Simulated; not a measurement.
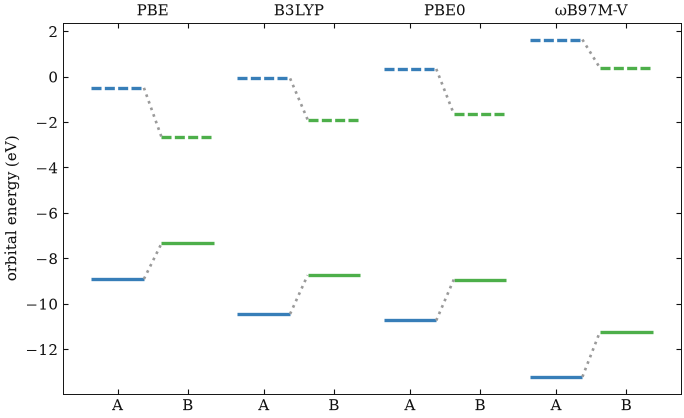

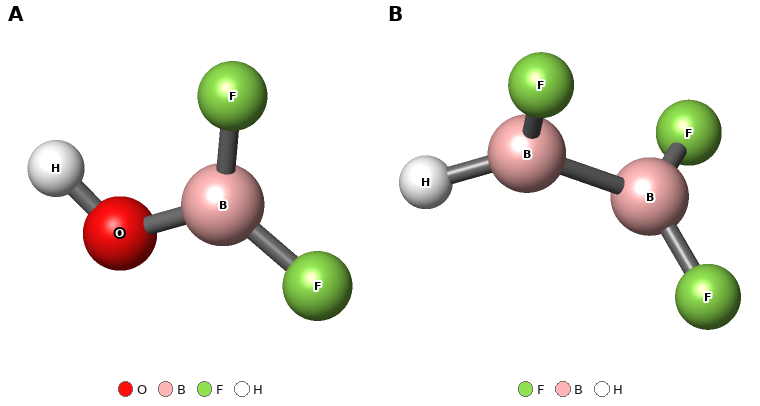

One change: A, BHOF₂ (SMILES OB(F)F), becomes B, B₂HF₃ (SMILES FBB(F)F). OH on B is replaced by BHF (bound through B). HOMO (solid) and LUMO (dashed) computed in def2-TZVPP at PBE0-D4/def2-TZVP geometries, both minima by their frequencies, gas phase. Empty levels above zero depend strongly on the basis.

What does the change do to HOMO and LUMO?

Answer. PBE: the HOMO rises by 1.56 eV, the LUMO falls by 2.16 eV, and the separation goes from 8.41 to 4.69 eV. B3LYP: the HOMO rises by 1.71 eV, the LUMO falls by 1.81 eV, and the separation goes from 10.37 to 6.85 eV. PBE0: the HOMO rises by 1.80 eV, the LUMO falls by 1.98 eV, and the separation goes from 11.07 to 7.29 eV. ωB97M-V: the HOMO rises by 1.98 eV, the LUMO falls by 1.25 eV, and the separation goes from 14.85 to 11.62 eV.

Do the functionals agree on the effect?

Answer. They agree on the direction for both levels; the HOMO shift lies between 1.56 and 1.98 eV and the LUMO shift between −2.16 and −1.25 eV, while the separations themselves differ by up to 6.9 eV between functionals.

Note: one conformer of each flexible molecule.
